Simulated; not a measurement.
# Bands of honeycomb GaN monolayer along high-symmetry lines in an electric field

Honeycomb GaN monolayer; a = 3.207 Å in the plane. Computed with PBE (a plane-wave cutoff of 420 eV and 18 × 18 × 1 k-points). The field stands at right angles to the layer. Each panel has its zero at its own valence-band top.

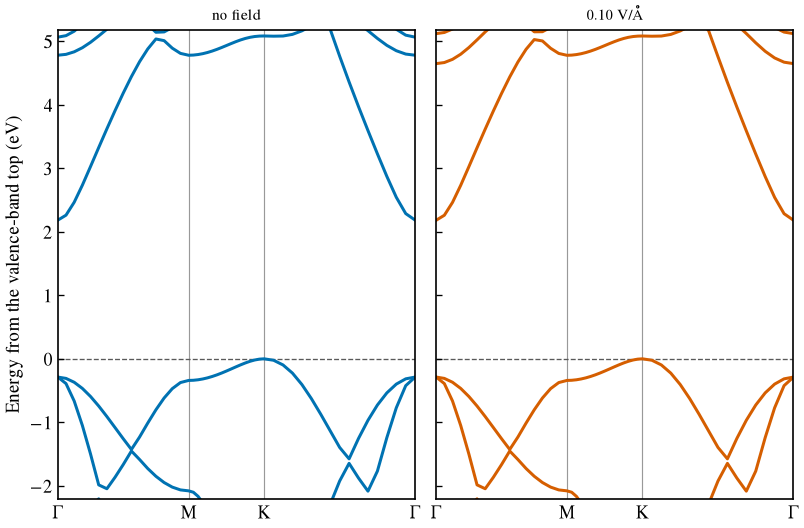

```
   field  gap on the path (eV)  smallest vertical gap (eV)  valence top  conduction bottom
no field                  2.18                        2.47            K                  Γ
0.10 V/Å                  2.18                        2.47            K                  Γ
```

The gap on this path changes by less than 0.01 eV. PBE as a rule gives too small a gap, so the measured one is probably larger.

What the underlying runs cost (PBE-D3(BJ), GaN, 2 atoms, k-mesh 18×18×1, cutoff 420 eV), all on 2 threads of Arm Neoverse V2, shared host:

| run | wall time |
| --- | --- |
| SCF, bands and DOS | 5.6 s |
| SCF and bands | 6.2 s |
